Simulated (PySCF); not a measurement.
## Geometry relaxation of GeSiH7O (charge +1)

The run: geometry relaxation of GeSiH7O, charge +1. Method and program: PBE0-D3(BJ)/def2-SVPD geometry optimisation, gas phase (PySCF 2.14.0).

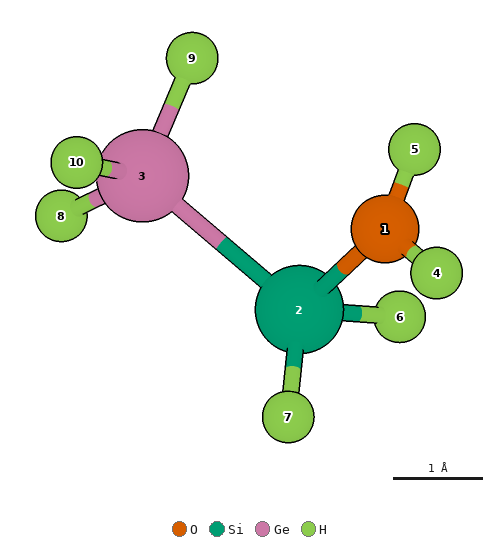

**Figure 1.** The starting structure (ball-and-stick view, seen at a tilt; atoms are numbered from 1 in the order of the input). Sticks mark near contacts. Bond lengths as drawn: Ge–H 1.48 to 1.49 Å, Ge–Si 2.36 Å, H–O 0.97 Å, H–Si 1.46 Å and O–Si 1.98 Å.

Input file:
```
{"job": {"xc": "PBE0", "basis": "def2-SVPD", "d3": "d3bj", "grid": 2, "kind": "geom"}, "charge": 1, "multiplicity": 1}
O     -1.544814     0.638739     0.439199
Si    -0.456898    -0.520958    -0.738175
Ge     1.692367    -0.071327     0.126112
H     -2.418037     0.947572     0.154527
H     -1.532866     0.528620     1.401466
H     -1.180200    -1.758291    -0.450609
H     -0.982886     0.130220    -1.932444
H      2.740504    -0.830732    -0.600352
H      1.720311    -0.455735     1.570393
H      1.962518     1.391893     0.029883
```

The first line tells a small driver script what to run in PySCF; the rest is the geometry in Å.

Run on 1 CPU thread, shared host.

Run as:
```bash
OMP_NUM_THREADS=1 python <driver script> task.json out
```

What the program printed:
```
step   0  E = -2444.79318691  max force = 0.015463
step   1  E = -2444.79723895  max force = 0.014672
step   2  E = -2444.79904523  max force = 0.002595
step   3  E = -2444.79914494  max force = 0.001131
step   4  E = -2444.79916185  max force = 0.000329
step   5  E = -2444.79916505  max force = 0.000212
optimisation converged
```

Trajectory as extended XYZ (Å, eV, eV/Å), 6 frames, from step=0 to step=5:
```
10
Properties=species:S:1:pos:R:3:forces:R:3 step=0 energy=-66526.21115
O    -1.5448    0.6387    0.4392    0.4087  -0.3373  -0.2537
Si   -0.4569   -0.5210   -0.7382   -0.6045   0.6707   0.7395
Ge    1.6924   -0.0713    0.1261    0.1384   0.0471   0.0665
H    -2.4180    0.9476    0.1545   -0.0009  -0.0078  -0.0058
H    -1.5329    0.5286    1.4015   -0.0424   0.0282   0.0038
H    -1.1802   -1.7583   -0.4506   -0.0288  -0.5038   0.0361
H    -0.9829    0.1302   -1.9324    0.0211   0.1650  -0.5249
H     2.7405   -0.8307   -0.6004    0.4376  -0.5545  -0.5740
H     1.7203   -0.4557    1.5704   -0.2444  -0.3028   0.7098
H     1.9625    1.3919    0.0299   -0.0848   0.7952  -0.1974
10
Properties=species:S:1:pos:R:3:forces:R:3 step=1 energy=-66526.32141
O    -1.6161    0.5497    0.3544   -0.7393   0.5510   0.6682
Si   -0.4592   -0.4311   -0.6384    0.7545  -0.6516  -0.6391
Ge    1.7396    0.0007    0.2122   -0.0027   0.1416   0.1370
H    -2.4854    0.7912   -0.0094    0.0473   0.0313   0.0351
H    -1.6638    0.5046    1.3242    0.0214   0.0225  -0.0402
H    -1.0000   -1.7998   -0.4318   -0.0280   0.0085  -0.0491
H    -0.8670    0.1523   -1.9404    0.0141  -0.0439  -0.0203
H     2.7137   -0.8440   -0.6193   -0.1165   0.0464   0.0444
H     1.6838   -0.4398    1.6902    0.0331   0.0576  -0.1637
H     1.9553    1.5171    0.0606    0.0163  -0.1635   0.0277
10
Properties=species:S:1:pos:R:3:forces:R:3 step=2 energy=-66526.37056
O    -1.6365    0.5626    0.3815   -0.1323   0.0552   0.0806
Si   -0.4405   -0.4585   -0.6579    0.1330  -0.1284  -0.1334
Ge    1.7409    0.0056    0.2129   -0.0417   0.0651   0.0986
H    -2.5011    0.8244    0.0231    0.0594  -0.0020   0.0274
H    -1.6787    0.5183    1.3508    0.0276  -0.0049  -0.0677
H    -1.0058   -1.8199   -0.4713   -0.0157   0.0233   0.0204
H    -0.8350    0.1231   -1.9645   -0.0330   0.0257   0.0182
H     2.7082   -0.8387   -0.6135   -0.0167  -0.0262  -0.0293
H     1.6903   -0.4275    1.6824    0.0154   0.0011  -0.0041
H     1.9592    1.5115    0.0588    0.0038  -0.0090  -0.0107
10
Properties=species:S:1:pos:R:3:forces:R:3 step=3 energy=-66526.37327
O    -1.6304    0.5600    0.3816   -0.0312   0.0113   0.0083
Si   -0.4347   -0.4680   -0.6661    0.0161  -0.0255  -0.0582
Ge    1.7367    0.0097    0.2193   -0.0090   0.0105   0.0440
H    -2.4929    0.8304    0.0281    0.0075   0.0074   0.0086
H    -1.6667    0.5134    1.3495    0.0117  -0.0039  -0.0072
H    -1.0165   -1.8214   -0.4785    0.0095  -0.0037   0.0161
H    -0.8369    0.1227   -1.9665   -0.0066   0.0146   0.0091
H     2.6980   -0.8392   -0.6113   -0.0008  -0.0105  -0.0084
H     1.6905   -0.4208    1.6889    0.0042  -0.0019   0.0000
H     1.9538    1.5142    0.0573   -0.0013   0.0017  -0.0124
10
Properties=species:S:1:pos:R:3:forces:R:3 step=4 energy=-66526.37373
O    -1.6289    0.5600    0.3810    0.0080  -0.0156  -0.0169
Si   -0.4333   -0.4690   -0.6725   -0.0093   0.0052  -0.0023
Ge    1.7339    0.0100    0.2229    0.0007   0.0034   0.0018
H    -2.4917    0.8346    0.0326   -0.0064   0.0076   0.0028
H    -1.6593    0.5119    1.3487    0.0033  -0.0016   0.0079
H    -1.0099   -1.8238   -0.4793   -0.0013  -0.0016   0.0019
H    -0.8409    0.1255   -1.9696    0.0018   0.0033   0.0062
H     2.6922   -0.8428   -0.6087    0.0022  -0.0009   0.0045
H     1.6876   -0.4192    1.6927   -0.0030  -0.0008  -0.0008
H     1.9512    1.5137    0.0546    0.0041   0.0008  -0.0052
10
Properties=species:S:1:pos:R:3:forces:R:3 step=5 energy=-66526.37382
O    -1.6280    0.5587    0.3811    0.0034  -0.0109  -0.0073
Si   -0.4334   -0.4691   -0.6745   -0.0083   0.0052   0.0065
Ge    1.7331    0.0104    0.2231    0.0011   0.0007  -0.0067
H    -2.4909    0.8360    0.0350   -0.0019   0.0046   0.0024
H    -1.6562    0.5091    1.3489    0.0016   0.0000   0.0025
H    -1.0109   -1.8236   -0.4807    0.0021  -0.0006  -0.0022
H    -0.8415    0.1274   -1.9702    0.0010   0.0024   0.0008
H     2.6921   -0.8449   -0.6052    0.0020  -0.0006   0.0052
H     1.6840   -0.4167    1.6933   -0.0032   0.0008   0.0016
H     1.9526    1.5136    0.0515    0.0022  -0.0015  -0.0028
```

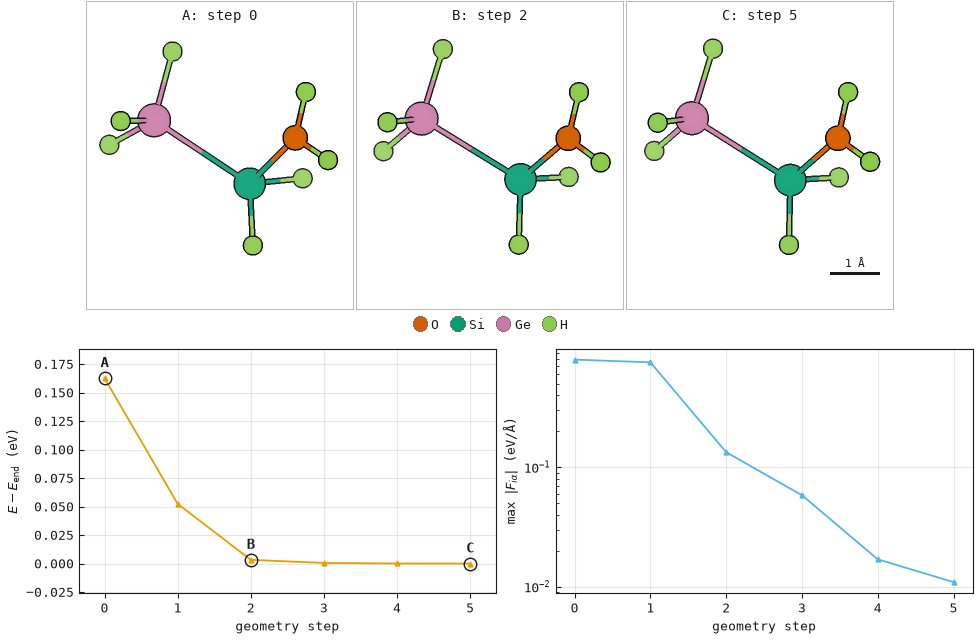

**Figure 2.** Frames of the relaxation (ball-and-stick view, seen at a tilt) above the curves, on which the letters mark them (steps are counted from 0).

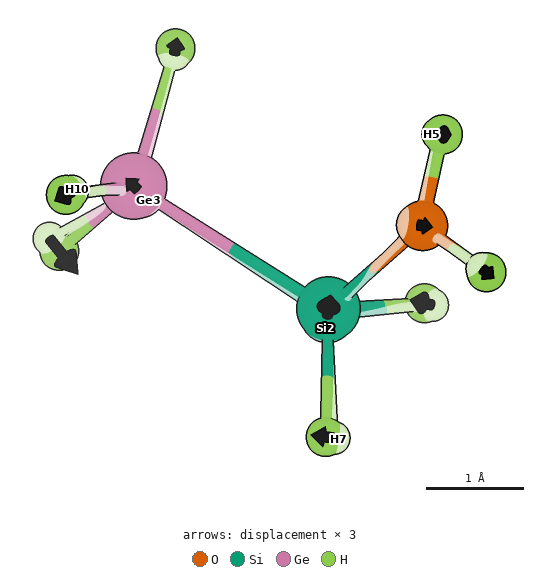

**Figure 3.** Start (faint) and end (solid) with the displacements as black arrows, magnified 3 times (ball-and-stick view, seen at a tilt). The two geometries are laid on each other by the best rigid fit. The largest move after the best rigid fit is that of H8, 0.18 Å. Largest moves by element: H 0.18 Å, Si 0.11 Å, Ge 0.06 Å, O 0.06 Å. Distances before and after: O1–Si2 1.979 → 1.897 Å, Ge3–H8 1.484 → 1.529 Å, Ge3–H10 1.491 → 1.529 Å, Si2–Ge3 2.360 → 2.394 Å. Among the angles that change: Si2–Ge3–H8 111.5° → 104.6°, O1–Si2–Ge3 99.9° → 104.6°, H9–Ge3–H10 108.1° → 112.7°. The energy falls by 0.163 eV in 5 geometry steps. The largest force component goes from 0.8 to 0.011 eV/Å. (Atoms are counted from 1 in the order of the input.)

Results in brief:

| quantity | value |
| --- | --- |
| outcome | converged |
| total energy | −2444.799165 hartree |
| point group | C1 |
| wall time | 50 s |
| peak memory | 0.61 GiB |

Hardware used: one thread of Arm Neoverse V1. The machine was shared with other jobs.
